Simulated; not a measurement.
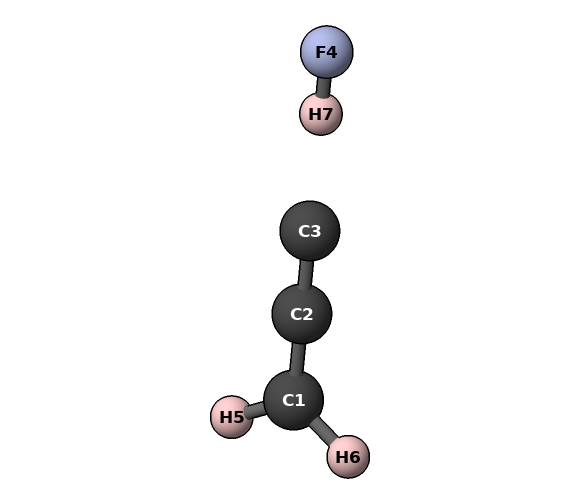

The questions are on Mulliken charges. The computed structure is the end point of a PBE0-D4/def2-TZVP optimisation. No frequency run is at hand to confirm it as a minimum. Properties computed with RKS PBE0-D4/def2-TZVP.

Question: Which atom carries the highest charge (most positive or least negative)?

Answer: H7 (0.43 e).

Question: And the lowest?

Answer: F4 (−0.46 e).

List the Mulliken charges.

```tsv
atom	value (e)
C1	−0.14
C2	−0.01
C3	−0.19
F4	−0.46
H5	0.19
H6	0.19
H7	0.43
```

Mulliken values depend strongly on the basis set and can even reverse the polarity of a bond.

The PBE0-D4/def2-TZVP run behind this (7 atoms in its input) needed 43 s on 2 threads of Intel Xeon Platinum 8223CL. The host was shared with other jobs. The program was a development build.
